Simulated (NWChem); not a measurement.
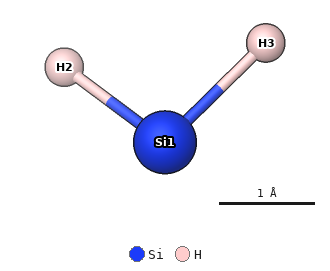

The input geometry (ball-and-stick view, seen at a tilt; atoms are numbered from 1 in the order of the input).

SiH2: single-point calculation

The run: single-point calculation of SiH2. Method and program: TPSS/pcseg-1, RKS, dispersion D3(BJ) (NWChem 7.3.0).

The program's output:
```
Northwest Computational Chemistry Package (NWChem) 7.3.0
             --------------------------------------------------------

           Job information
           ---------------

    nwchem branch   = 7.3.0
    use scalapack   = T
    input           = h2si.nw
    prefix          = h2si.
    data base       = ./h2si.db
    status          = startup
    nproc           =        1

           Memory information
           ------------------

    heap     =     28835838 doubles =      220.0 Mbytes
    stack    =    115343355 doubles =      880.0 Mbytes
    global   =    144179200 doubles =     1100.0 Mbytes (distinct from heap & stack)
    total    =    288358393 doubles =     2200.0 Mbytes
    verify   = yes
    hardfail = no

           Directory information
           ---------------------

  0 permanent = .
  0 scratch   = .

                                NWChem Input Module
                                -------------------

                                       H2Si
                                       ----

 Scaling coordinates for geometry "geometry" by  1.889725989
 (inverse scale =  0.529177249)

                             Geometry "geometry" -> ""
                             -------------------------

 Output coordinates in angstroms (scale by  1.889725989 to convert to a.u.)

  No.       Tag          Charge          X              Y              Z
 ---- ---------------- ---------- -------------- -------------- --------------
    1 Si                  14.0000     2.42771000    -2.05606000    -2.57485000
    2 H                    1.0000     1.08373000    -2.30381000    -3.25247000
    3 H                    1.0000     1.82030000    -0.96508000    -1.69864000

      Atomic Mass
      -----------

      Si                27.976930
      H                  1.007825

 Effective nuclear repulsion energy (a.u.)       9.9562470413

            Nuclear Dipole moment (a.u.)
            ----------------------------
        X                 Y               Z
 ---------------- ---------------- ----------------
    69.7157144789   -60.5727666119   -77.4768947031

            XYZ format geometry
            -------------------
     3
 geometry
 Si                    2.42771000    -2.05606000    -2.57485000
 H                     1.08373000    -2.30381000    -3.25247000
 H                     1.82030000    -0.96508000    -1.69864000

 ==============================================================================
                                internuclear distances
 ------------------------------------------------------------------------------
       center one      |      center two      | atomic units |  angstroms
 ------------------------------------------------------------------------------
    2 H                |   1 Si               |     2.88258  |     1.52540
    3 H                |   1 Si               |     2.88264  |     1.52543
 ------------------------------------------------------------------------------
                         number of included internuclear distances:          2
 ==============================================================================

 ==============================================================================
                                 internuclear angles
 ------------------------------------------------------------------------------
        center 1       |       center 2       |       center 3       |  degrees
 ------------------------------------------------------------------------------
    2 H                |   1 Si               |   3 H                |    91.17
 ------------------------------------------------------------------------------
                            number of included internuclear angles:          1
 ==============================================================================

                      Basis "ao basis" -> "" (spherical)
                      -----
  [basis functions not shown]

 Summary of "ao basis" -> "" (spherical)
 ------------------------------------------------------------------------------
       Tag                 Description            Shells   Functions and Types
 ---------------- ------------------------------  ------  ---------------------
 Si                         pcseg-1                  8       18   4s3p1d
 H                          pcseg-1                  3        5   2s1p

                                 NWChem DFT Module
                                 -----------------

                                       H2Si

  Caching 1-el integrals
   Time after variat. SCF:      0.1

     ---------------------------------------------
      Total Density - Mulliken Population Analysis
     ---------------------------------------------

    Atom       Charge   Shell Charges
 -----------   ------   -------------------------------------------------------
    1 Si  14    13.63   2.00  2.00  1.16  0.69  5.99  1.34  0.40  0.05
    2 H    1     1.19   0.75  0.43  0.01
    3 H    1     1.19   0.75  0.43  0.01
   Time prior to 1st pass:      0.1

           Memory utilization after 1st SCF pass:
           Heap Space remaining (MW):        0.00                  18
          Stack Space remaining (MW):      115.34           115343068

   convergence    iter        energy       DeltaE   RMS-Dens  Diis-err    time
 ---------------- ----- ----------------- --------- --------- ---------  ------
 d= 0,ls=0.0,diis     1   -290.6095812740 -3.01D+02  1.69D-02  5.04D-02     0.5
 d= 0,ls=0.0,diis     2   -290.6178422560 -8.26D-03  1.01D-02  1.00D-02     0.8
 d= 0,ls=0.0,diis     3   -290.6202230843 -2.38D-03  2.60D-03  1.25D-03     1.1
 d= 0,ls=0.0,diis     4   -290.6204957345 -2.73D-04  3.32D-04  1.89D-05     1.4
 d= 0,ls=0.0,diis     5   -290.6205008153 -5.08D-06  5.05D-05  6.27D-07     1.7
 d= 0,ls=0.0,diis     6   -290.6205009777 -1.62D-07  1.36D-06  2.26D-10     2.0
 d= 0,ls=0.0,diis     7   -290.6205009777 -5.44D-11  1.22D-07  3.68D-12     2.3

         Total DFT energy =     -290.620500977742
      One electron energy =     -421.751258477392
           Coulomb energy =      142.767224938493
    Exchange-Corr. energy =      -21.591591187273
 Nuclear repulsion energy =        9.956247041294

    Dispersion correction =       -0.001123292865

 Numeric. integr. density =       16.000000308072

     Total iterative time =      2.2s

     ---------------------------------------------
      Total Density - Mulliken Population Analysis
     ---------------------------------------------

    Atom       Charge   Shell Charges
 -----------   ------   -------------------------------------------------------
    1 Si  14    13.76   2.00  1.99  1.19  0.68  5.98  1.60  0.25  0.06
    2 H    1     1.12   0.77  0.34  0.01
    3 H    1     1.12   0.77  0.34  0.01

     -------------------------------------------
      Total Density - Lowdin Population Analysis
     -------------------------------------------

    Atom       Charge   Shell Charges
 -----------   ------   -------------------------------------------------------
    1 Si  14    13.76   2.00  1.96  0.97  0.66  5.88  1.53  0.68  0.08
    2 H    1     1.12   0.70  0.40  0.02
    3 H    1     1.12   0.70  0.40  0.02

 Task  times  cpu:        2.3s     wall:        2.3s
 Total times  cpu:        2.3s     wall:        2.3s
```

This output came from the following input.

The input:
```
start h2si
title "H2Si"
memory stack 880 mb heap 220 mb global 1100 mb
geometry units angstroms noautosym nocenter noautoz
 Si    2.427710   -2.056060   -2.574850
 H     1.083730   -2.303810   -3.252470
 H     1.820300   -0.965080   -1.698640
end
basis spherical bse
 Si library pcseg-1
 H library pcseg-1
end
dft
 xc xtpss03 ctpss03
 disp vdw 4
 grid fine
 convergence energy 1e-08
 maxiter 100
 mulliken
 print low
end
task dft energy
```

Launched with:
```bash
nwchem h2si.nw > h2si.out
```

Summary:

```csv
quantity,value
outcome,converged
total energy,−290.620501 hartree
dispersion energy,−0.001123 hartree
hardware,"1 thread of Intel Xeon @ 2.50GHz (Skylake/Cascade Lake), 16 GiB of memory available, shared host"
wall time,3 s
peak memory,0.12 GiB
```
